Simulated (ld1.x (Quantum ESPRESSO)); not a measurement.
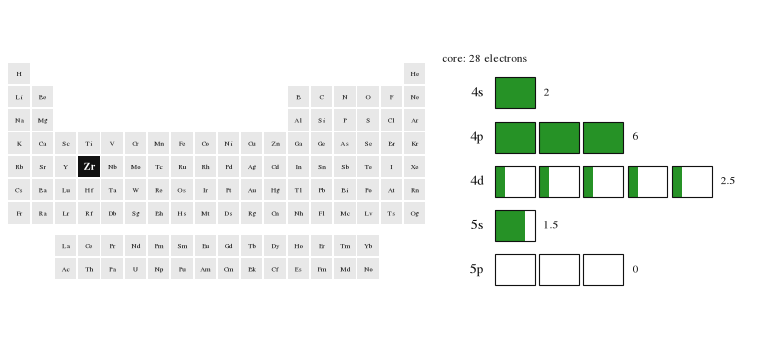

Left, the place of zirconium in the periodic table; right, the valence shells of the reference configuration: a box for each of the 2l + 1 orbitals, shaded by the share of the shell that is filled, with the electron count at the right.

## Pseudopotential generation: Zr (part 1 of 2)

Zirconium (Zr, Z = 40), core [Ar] 3d10, reference valence 4s2 4p6 4d2.5 5s1.5 5p0, valence charge 12. Computed at this level: ultrasoft potential, PBE, fully relativistic, made with ld1.x (Quantum ESPRESSO) 7.5.

Input file:
```
 &input
   title='Zr', zed=40., rel=2, dft='PBE', iswitch=3,
   config='[Kr] 4d2.5 5s1.5 5p0', rel_dist='average',
   nld=5, rlderiv=2.50, eminld=-6.0, emaxld=5.0, deld=0.02
 /
 &inputp
   pseudotype=3, tm=.true., lloc=-2, rcloc=1.60,
   nlcc=.true., new_core_ps=.true.,
   file_pseudopw='Zr.UPF', file_wfcaegen='ae.wfc', file_wfcncgen='nc.wfc', file_beta='beta', file_chi='chi', file_wfcusgen='us.wfc'
 /
6
4S  1  0   2.00   0.00  1.60  1.75  0.0
5S  2  0   1.50   0.00  1.60  1.75  0.0
4P  2  1   6.00   0.00  1.80  2.00  0.0
5P  3  1   0.00   0.00  1.80  2.00  0.0
4D  3  2   2.50   0.00  1.70  2.30  0.0
4D  3  2   0.00   1.89  1.70  2.30  0.0
 &test
   configts(1)='4s2 4p6 4d2.5 5s1.5 5p0'
 /
```

Input of the test run:
```
 &input
   title='Zr', zed=40., rel=2, dft='PBE', iswitch=2,
   config='[Kr] 4d2.5 5s1.5 5p0', rel_dist='average'
 /
 &test
   file_pseudo='Zr.UPF', nconf=8,
   configts(1)='4s2 4p6 4d2.5 5s1.5 5p0',
   configts(2)='4s2 4p6 4d2 5s2 5p0',
   configts(3)='4s2 4p6 4d2 5s1 5p0',
   configts(4)='4s2 4p6 4d2 5s0 5p0',
   configts(5)='4s2 4p6 4d2 5s1 5p1',
   configts(6)='4s2 4p6 4d2 5s0 5p1',
   configts(7)='4s2 4p6 4d1 5s2 5p1',
   configts(8)='4s2 4p6 4d0 5s0 5p0'
 /
```

Command:
```bash
ld1.x < Zr.in > Zr.out
```

Log:
```
     Program LD1 v.7.5
     --------------------------- All-electron run ----------------------------

     Zr
     dirac relativistic calculation

     atomic number is 40.00
     dft =PBE   lsd =0 sic =0 latt =0  beta=0.20 tr2=1.0E-14
     Exchange-correlation= PBE
                           (   1   4   3   4   0   0   0)
     mesh =1225 r(mesh) = 100.59681 a.u. xmin = -7.00 dx = 0.01250
     1 Ry =  13.60569312 eV, c = 137.03599908

     n l j   nl                  e(Ry)          e(Ha)          e(eV)
     Spin orbit split results
     1 0 0.5 1S 1( 2.00)     -1309.4619      -654.7309    -17816.1366
     2 0 0.5 2S 1( 2.00)      -181.3269       -90.6634     -2467.0778
     2 1 0.5 2P 1( 2.00)      -165.9749       -82.9875     -2258.2039
     2 1 1.5 2P 1( 4.00)      -159.6643       -79.8322     -2172.3440
     3 0 0.5 3S 1( 2.00)       -29.6452       -14.8226      -403.3429
     3 1 0.5 3P 1( 2.00)       -23.9305       -11.9652      -325.5907
     3 1 1.5 3P 1( 4.00)       -22.9259       -11.4630      -311.9229
     4 0 0.5 4S 1( 2.00)        -3.9218        -1.9609       -53.3587
     4 1 0.5 4P 1( 2.00)        -2.3960        -1.1980       -32.5997
     4 1 1.5 4P 1( 4.00)        -2.2667        -1.1334       -30.8404
     3 2 1.5 3D 1( 4.00)       -12.8534        -6.4267      -174.8800
     3 2 2.5 3D 1( 6.00)       -12.6700        -6.3350      -172.3835
     4 2 1.5 4D 1( 1.00)        -0.2192        -0.1096        -2.9829
     4 2 2.5 4D 1( 1.50)        -0.2104        -0.1052        -2.8632
     5 0 0.5 5S 1( 1.50)        -0.3026        -0.1513        -4.1176
     5 1 0.5 5P 1( 0.00)        -0.1005        -0.0502        -1.3669
     5 1 1.5 5P 1( 0.00)        -0.0941        -0.0470        -1.2799
     Averaged results
     1 0     1S 1( 2.00)     -1309.4619      -654.7309    -17816.1366
     2 0     2S 1( 2.00)      -181.3269       -90.6634     -2467.0778
     2 1     2P 1( 6.00)      -161.7679       -80.8839     -2200.9640
     3 0     3S 1( 2.00)       -29.6452       -14.8226      -403.3429
     3 1     3P 1( 6.00)       -23.2608       -11.6304      -316.4788
     4 0     4S 1( 2.00)        -3.9218        -1.9609       -53.3587
     4 1     4P 1( 6.00)        -2.3098        -1.1549       -31.4269
     3 2     3D 1(10.00)       -12.7433        -6.3717      -173.3821
     4 2     4D 1( 2.50)        -0.2140        -0.1070        -2.9111
     5 0     5S 1( 1.50)        -0.3026        -0.1513        -4.1176
     5 1     5P 1( 0.00)        -0.0962        -0.0481        -1.3089

     final scf error:  4.5E-15 reached in  26 iterations

     Etot =   -7197.879423 Ry,   -3598.939712 Ha,  -97932.138567 eV

     Ekin =    7438.476093 Ry,    3719.238046 Ha,  101205.623022 eV
     Encl =  -17373.926596 Ry,   -8686.963298 Ha, -236384.313601 eV
     Eh   =    2965.835640 Ry,    1482.917820 Ha,   40352.249570 eV
     Exc  =    -228.264560 Ry,    -114.132280 Ha,   -3105.697559 eV

     normalization and overlap integrals

     s(1S/1S) =  1.000000  <r> =   0.0371  <r2> =    0.0019  r(max) =   0.0241
     s(2S/2S) =  1.000000  <r> =   0.1623  <r2> =    0.0311  r(max) =   0.1368
     s(2P/2P) =  1.000000  <r> =   0.1387  <r2> =    0.0236  r(max) =   0.1066
     s(2P/2P) =  1.000000  <r> =   0.1430  <r2> =    0.0250  r(max) =   0.1107
     s(3S/3S) =  1.000000  <r> =   0.4583  <r2> =    0.2409  r(max) =   0.4060
     s(3P/3P) =  1.000000  <r> =   0.4549  <r2> =    0.2415  r(max) =   0.3960
     s(3P/3P) =  1.000000  <r> =   0.4654  <r2> =    0.2525  r(max) =   0.4060
     s(4S/4S) =  1.000000  <r> =   1.2154  <r2> =    1.6765  r(max) =   1.0764
     s(4P/4P) =  1.000000  <r> =   1.3529  <r2> =    2.1036  r(max) =   1.1602
     s(4P/4P) =  1.000000  <r> =   1.3846  <r2> =    2.2040  r(max) =   1.1896
     s(3D/3D) =  1.000000  <r> =   0.4505  <r2> =    0.2456  r(max) =   0.3451
     s(3D/3D) =  1.000000  <r> =   0.4540  <r2> =    0.2493  r(max) =   0.3495
     s(4D/4D) =  1.000000  <r> =   2.3824  <r2> =    7.2173  r(max) =   1.6058
     s(4D/4D) =  1.000000  <r> =   2.4166  <r2> =    7.4380  r(max) =   1.6260
     s(5S/5S) =  1.000000  <r> =   3.8158  <r2> =   16.6799  r(max) =   3.1935
     s(5P/5P) =  1.000000  <r> =   5.2919  <r2> =   32.7170  r(max) =   4.2044
     s(5P/5P) =  1.000000  <r> =   5.4311  <r2> =   34.4584  r(max) =   4.3108

     ------------------------ End of All-electron run ------------------------

     --------------------- Generating US pseudopotential ---------------------

      Generating local potential from pseudized AE potential:
      Matching radius rcloc =   1.6000
      Enforcing V''(0)=0 (lloc=-2)

      Local pseudo, rcloc= 1.586 Estimated cut-off energy=    12.48 Ry

      Computing core charge for nlcc:

       r > 0.80 : true rho core
      Core charge pseudized with two Bessel functions
      Integrated core pseudo-charge :  14.71

     Fully relativistic calculation: |psi|^2

     Wfc 4S LC norm =  0.99976601 SC norm =  0.00023386 missing  0.00000013

     Wfc 5S LC norm =  0.99997422 SC norm =  0.00002361 missing  0.00000217

     Wfc 4P LC norm =  0.99980917 SC norm =  0.00019068 missing  0.00000015

     Wfc 4P LC norm =  0.99981659 SC norm =  0.00018281 missing  0.00000060

     Wfc 5P LC norm =  0.99998703 SC norm =  0.00001206 missing  0.00000092

     Wfc 5P LC norm =  0.99998767 SC norm =  0.00000970 missing  0.00000263

     Wfc 4D LC norm =  0.99992674 SC norm =  0.00007315 missing  0.00000011

     Wfc 4D LC norm =  0.99992846 SC norm =  0.00006619 missing  0.00000535

      Wfc   4S  rcut= 1.586  Using Troullier-Martins method
      Wfc-us  4S rcutus= 1.753  Estimated cut-off energy=    17.29 Ry

      Wfc   5S  rcut= 1.586  Using Troullier-Martins method
      Wfc-us  5S rcutus= 1.753  Estimated cut-off energy=    33.52 Ry

      Wfc   4P  rcut= 1.797  Using Troullier-Martins method
      Wfc-us  4P rcutus= 1.986  Estimated cut-off energy=    21.25 Ry

      Wfc   4P  rcut= 1.797  Using Troullier-Martins method
      Wfc-us  4P rcutus= 1.986  Estimated cut-off energy=    21.16 Ry

      Wfc   5P  rcut= 1.797  Using Troullier-Martins method
      Wfc-us  5P rcutus= 1.986  Estimated cut-off energy=    38.20 Ry

      Wfc   5P  rcut= 1.797  Using Troullier-Martins method
      Wfc-us  5P rcutus= 1.986  Estimated cut-off energy=    37.47 Ry

      Wfc   4D  rcut= 1.709  Using Troullier-Martins method
      Wfc-us  4D rcutus= 2.307  Estimated cut-off energy=    21.42 Ry

      Wfc   4D  rcut= 1.709  Using Troullier-Martins method
      Wfc-us  4D rcutus= 2.307  Estimated cut-off energy=    21.40 Ry

      Wfc   4D  rcut= 1.709  Using Troullier-Martins method
      Wfc-us  4D rcutus= 2.307  Estimated cut-off energy=    38.18 Ry

      Wfc   4D  rcut= 1.709  Using Troullier-Martins method
      Wfc-us  4D rcutus= 2.307  Estimated cut-off energy=    38.03 Ry

     ------------------- End of pseudopotential generation -------------------

     --------------------------- All-electron run ----------------------------

     Zr
     dirac relativistic calculation

     atomic number is 40.00
     dft =PBE   lsd =0 sic =0 latt =0  beta=0.20 tr2=1.0E-14
     Exchange-correlation= PBE
                           (   1   4   3   4   0   0   0)
     mesh =1225 r(mesh) = 100.59681 a.u. xmin = -7.00 dx = 0.01250
     1 Ry =  13.60569312 eV, c = 137.03599908

     n l j   nl                  e(Ry)          e(Ha)          e(eV)
     Spin orbit split results
     1 0 0.5 1S 1( 2.00)     -1309.4619      -654.7309    -17816.1366
     2 0 0.5 2S 1( 2.00)      -181.3269       -90.6634     -2467.0778
     2 1 0.5 2P 1( 2.00)      -165.9749       -82.9875     -2258.2039
     2 1 1.5 2P 1( 4.00)      -159.6643       -79.8322     -2172.3440
     3 0 0.5 3S 1( 2.00)       -29.6452       -14.8226      -403.3429
     3 1 0.5 3P 1( 2.00)       -23.9305       -11.9652      -325.5907
     3 1 1.5 3P 1( 4.00)       -22.9259       -11.4630      -311.9229
     4 0 0.5 4S 1( 2.00)        -3.9218        -1.9609       -53.3587
     4 1 0.5 4P 1( 2.00)        -2.3960        -1.1980       -32.5997
     4 1 1.5 4P 1( 4.00)        -2.2667        -1.1334       -30.8404
     3 2 1.5 3D 1( 4.00)       -12.8534        -6.4267      -174.8800
     3 2 2.5 3D 1( 6.00)       -12.6700        -6.3350      -172.3835
     4 2 1.5 4D 1( 1.00)        -0.2192        -0.1096        -2.9829
     4 2 2.5 4D 1( 1.50)        -0.2104        -0.1052        -2.8632
     5 0 0.5 5S 1( 1.50)        -0.3026        -0.1513        -4.1176
     5 1 0.5 5P 1( 0.00)        -0.1005        -0.0502        -1.3669
     5 1 1.5 5P 1( 0.00)        -0.0941        -0.0470        -1.2799
     Averaged results
     1 0     1S 1( 2.00)     -1309.4619      -654.7309    -17816.1366
     2 0     2S 1( 2.00)      -181.3269       -90.6634     -2467.0778
     2 1     2P 1( 6.00)      -161.7679       -80.8839     -2200.9640
     3 0     3S 1( 2.00)       -29.6452       -14.8226      -403.3429
     3 1     3P 1( 6.00)       -23.2608       -11.6304      -316.4788
     4 0     4S 1( 2.00)        -3.9218        -1.9609       -53.3587
     4 1     4P 1( 6.00)        -2.3098        -1.1549       -31.4269
     3 2     3D 1(10.00)       -12.7433        -6.3717      -173.3821
     4 2     4D 1( 2.50)        -0.2140        -0.1070        -2.9111
     5 0     5S 1( 1.50)        -0.3026        -0.1513        -4.1176
     5 1     5P 1( 0.00)        -0.0962        -0.0481        -1.3089

     final scf error:  4.5E-15 reached in  26 iterations

     Etot =   -7197.879423 Ry,   -3598.939712 Ha,  -97932.138567 eV

     Ekin =    7438.476093 Ry,    3719.238046 Ha,  101205.623022 eV
     Encl =  -17373.926596 Ry,   -8686.963298 Ha, -236384.313601 eV
     Eh   =    2965.835640 Ry,    1482.917820 Ha,   40352.249570 eV
     Exc  =    -228.264560 Ry,    -114.132280 Ha,   -3105.697559 eV

     normalization and overlap integrals

     s(1S/1S) =  1.000000  <r> =   0.0371  <r2> =    0.0019  r(max) =   0.0241
     s(2S/2S) =  1.000000  <r> =   0.1623  <r2> =    0.0311  r(max) =   0.1368
     s(2P/2P) =  1.000000  <r> =   0.1387  <r2> =    0.0236  r(max) =   0.1066
     s(2P/2P) =  1.000000  <r> =   0.1430  <r2> =    0.0250  r(max) =   0.1107
     s(3S/3S) =  1.000000  <r> =   0.4583  <r2> =    0.2409  r(max) =   0.4060
     s(3P/3P) =  1.000000  <r> =   0.4549  <r2> =    0.2415  r(max) =   0.3960
     s(3P/3P) =  1.000000  <r> =   0.4654  <r2> =    0.2525  r(max) =   0.4060
     s(4S/4S) =  1.000000  <r> =   1.2154  <r2> =    1.6765  r(max) =   1.0764
     s(4P/4P) =  1.000000  <r> =   1.3529  <r2> =    2.1036  r(max) =   1.1602
     s(4P/4P) =  1.000000  <r> =   1.3846  <r2> =    2.2040  r(max) =   1.1896
     s(3D/3D) =  1.000000  <r> =   0.4505  <r2> =    0.2456  r(max) =   0.3451
     s(3D/3D) =  1.000000  <r> =   0.4540  <r2> =    0.2493  r(max) =   0.3495
     s(4D/4D) =  1.000000  <r> =   2.3824  <r2> =    7.2173  r(max) =   1.6058
     s(4D/4D) =  1.000000  <r> =   2.4166  <r2> =    7.4380  r(max) =   1.6260
     s(5S/5S) =  1.000000  <r> =   3.8158  <r2> =   16.6799  r(max) =   3.1935
     s(5P/5P) =  1.000000  <r> =   5.2919  <r2> =   32.7170  r(max) =   4.2044
     s(5P/5P) =  1.000000  <r> =   5.4311  <r2> =   34.4584  r(max) =   4.3108

     ------------------------ End of All-electron run ------------------------

     Computing logarithmic derivative in   2.50275

       Warning: n=2, l=1 expected 0 nodes, found 1
       Setting wfc to zero for this iteration
       (This warning will only be printed once per wavefunction)

     Computing logarithmic derivative in   2.50275
     Computing the partial wave expansion
     R is outside the sphere for l=    0 j= 0.50
     R is outside the sphere for l=    0 j= 0.50
     R is outside the sphere for l=    1 j= 0.50
     R is outside the sphere for l=    1 j= 0.50
     R is outside the sphere for l=    1 j= 1.50
     R is outside the sphere for l=    1 j= 1.50
     R is outside the sphere for l=    2 j= 1.50
     R is outside the sphere for l=    2 j= 1.50
     R is outside the sphere for l=    2 j= 2.50
     R is outside the sphere for l=    2 j= 2.50

     ---------------------- Testing the pseudopotential ----------------------

     Zr
     dirac relativistic calculation

     atomic number is 40.00   valence charge is 12.00
     dft =PBE   lsd =0 sic =0 latt =0  beta=0.20 tr2=1.0E-14
     mesh =1225 r(mesh) = 100.59681 xmin = -7.00 dx = 0.01250

     n l  j  nl             e AE (Ry)       e PS (Ry)    De AE-PS (Ry)
     1 0 0.5 4S   1( 2.00)       -3.92179       -3.99580        0.07401  !
     2 1 0.5 4P   1( 2.00)       -2.39603       -2.46452        0.06849  !
     2 1 1.5 4P   1( 4.00)       -2.26673       -2.33482        0.06809  !
     3 2 1.5 4D   1( 1.00)       -0.21924       -0.27169        0.05244  !
     3 2 2.5 4D   1( 1.50)       -0.21044       -0.26249        0.05205  !
     2 0 0.5 5S   1( 1.50)       -0.30264       -0.25831       -0.04433  !
     3 1 0.5 5P   1( 0.00)       -0.10047       -0.11497        0.01450  !
     3 1 1.5 5P   1( 0.00)       -0.09407       -0.09441        0.00033

     eps = 6.6E-15  iter = 25

     Etot =   -7197.879423 Ry,   -3598.939712 Ha,  -97932.138567 eV
     Etotps =  -144.734521 Ry,     -72.367260 Ha,   -1969.213471 eV

     Ekin =      28.740141 Ry,      14.370071 Ha,     391.029539 eV
     Encl =    -183.520496 Ry,     -91.760248 Ha,   -2496.923549 eV
     Ehrt =      73.865235 Ry,      36.932618 Ha,    1004.987721 eV
     Ecxc =     -64.079119 Ry,     -32.039560 Ha,    -871.840833 eV
     (Ecc =     -50.413570 Ry,     -25.206785 Ha,    -685.911569 eV)
     Epseu=       0.259719 Ry,       0.129859 Ha,       3.533650 eV

     ---------------------- End of pseudopotential test ----------------------
```

Output of the test run (extracts):
```
     ---------------------- Testing the pseudopotential ----------------------

     Zr
     dirac relativistic calculation

     atomic number is 40.00   valence charge is 12.00
     dft =PBE   lsd =0 sic =0 latt =0  beta=0.20 tr2=1.0E-14
     mesh =1225 r(mesh) = 100.59681 xmin = -7.00 dx = 0.01250

     n l  j  nl             e AE (Ry)       e PS (Ry)    De AE-PS (Ry)
     1 0 0.5 4S   1( 2.00)       -3.92179       -3.99580        0.07401  !
     2 1 0.5 4P   1( 2.00)       -2.39603       -2.46452        0.06849  !
     2 1 1.5 4P   1( 4.00)       -2.26673       -2.33482        0.06809  !
     3 2 1.5 4D   1( 1.00)       -0.21924       -0.27169        0.05244  !
     3 2 2.5 4D   1( 1.50)       -0.21044       -0.26249        0.05205  !
     2 0 0.5 5S   1( 1.50)       -0.30264       -0.25831       -0.04433  !
     3 1 0.5 5P   1( 0.00)       -0.10047       -0.11497        0.01450  !
     3 1 1.5 5P   1( 0.00)       -0.09407       -0.09441        0.00033

     eps = 6.6E-15  iter = 25

     Etot =   -7197.879423 Ry,   -3598.939712 Ha,  -97932.138567 eV
     Etotps =  -144.734521 Ry,     -72.367260 Ha,   -1969.213471 eV
```

(Continued in part 2.) Outcome of the run: generated, but the overlap operator is not positive, so unusable; the Bessel test doesn't meet the 4p3/2 level; the pseudo-atom misses its reference levels by up to 1.01 eV (4s); ld1.x warns of wrong node counts.

Cost: the calculation behind this took 2.4 s of wall time on one thread (processor not recorded).
